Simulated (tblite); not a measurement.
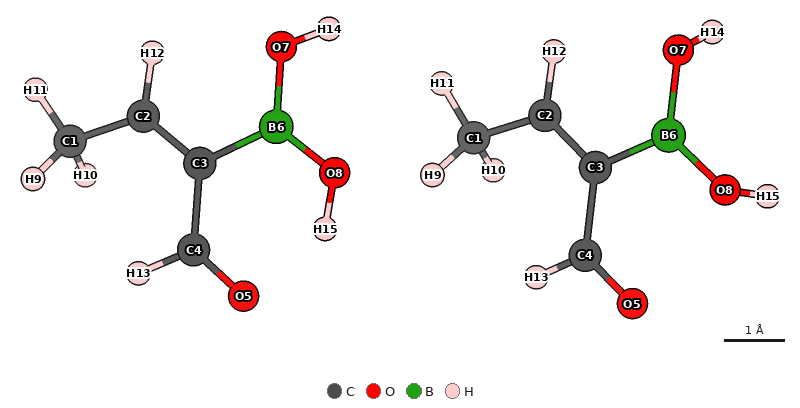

Two geometries of C$_{4}$H$_{7}$BO$_{3}$, drawn at one scale. One is the start of a relaxation, the other its converged end. A ball-and-stick model, seen at a tilt.

Theory: GFN2-xTB geometry optimisation, gas phase in tblite. 

### Which of the two is the end point?

The left one is the relaxed one. The energy falls by 42.1 kcal/mol in 65 geometry steps. The atom that moves furthest after the best rigid fit is H15 (0.93 Å). Largest moves by element: H 0.93 Å, O 0.47 Å, B 0.31 Å, C 0.17 Å. Among the contacts that change: B6–O7 1.458 → 1.354 Å, B6–O8 1.450 → 1.348 Å, C3–C4 1.498 → 1.460 Å, O7–H14 0.995 → 0.958 Å. Bond angles that change, for instance: B6–O7–H14 104.7° → 113.2°, C3–C2–H12 120.2° → 116.4°, C3–C4–O5 121.3° → 124.8°. Among other motions, groups turn about B6–O8 by about 90°, B6–O7 by about 90°. Cost: 0.61 s on 1 thread of Arm Neoverse N1, on a shared host.
